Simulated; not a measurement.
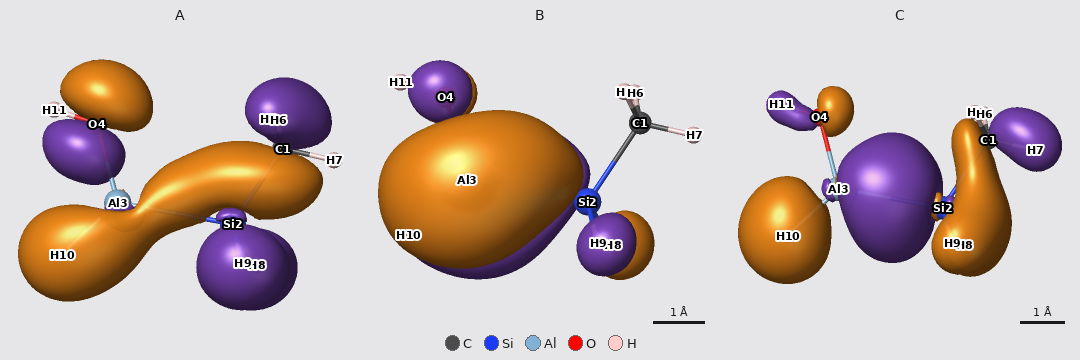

CH7AlOSi (SMILES C[SiH2][AlH][OH]). Three frontier orbitals at ±0.08 Å⁻³ᐟ² (orange and purple are the two phases), in no order.

Geometry: PBE0-D4/def2-TZVP.

Computed with RKS PBE0-D4/def2-TZVPP.

```xyz
11

C    -0.1655    1.6418   -0.7507
Si    0.4418   -0.1213   -0.9992
Al    0.0983   -1.5590    0.9536
O    -0.7195   -0.8289    2.2558
H     0.3601    2.1160    0.0807
H    -1.2321    1.6514   -0.5173
H    -0.0028    2.2419   -1.6486
H    -0.2493   -0.7273   -2.1789
H     1.8943   -0.1073   -1.3540
H     0.5566   -3.0764    1.1079
H    -0.9166   -1.2878    3.0714
```

Which picture is the HOMO−1, the HOMO and the LUMO?

Answer. A is the HOMO−1 (−9.01 eV). By Hirshfeld shares it lies mainly on O4 (about 20 %), Si2 (about 20 %), C1 (about 15 %), Al3 (about 10 %), H10 (about 10 %) and H9 (about 5 %). C is the HOMO (−7.28 eV). By Hirshfeld shares it lies mainly on Si2 (about 35 %), Al3 (about 30 %) and H10 (about 15 %). B is the LUMO (−1.24 eV). It lies mainly on Al3 (about 65 %), Si2 (about 15 %) and O4 (about 5 %).

What is the HOMO–LUMO gap?

Answer. 6.04 eV between the orbital energies.

Time and hardware: the PBE0-D4/def2-TZVPP single point behind this (11 atoms in its input) needed 3.2 s of wall time on 2 threads of Intel Xeon Platinum 8488C. The command was `dft run in.yaml --threads 2 --pin off --events-out ev --progress --plain --max-ram 4352MiB`. The host was shared, and the program was a development build.
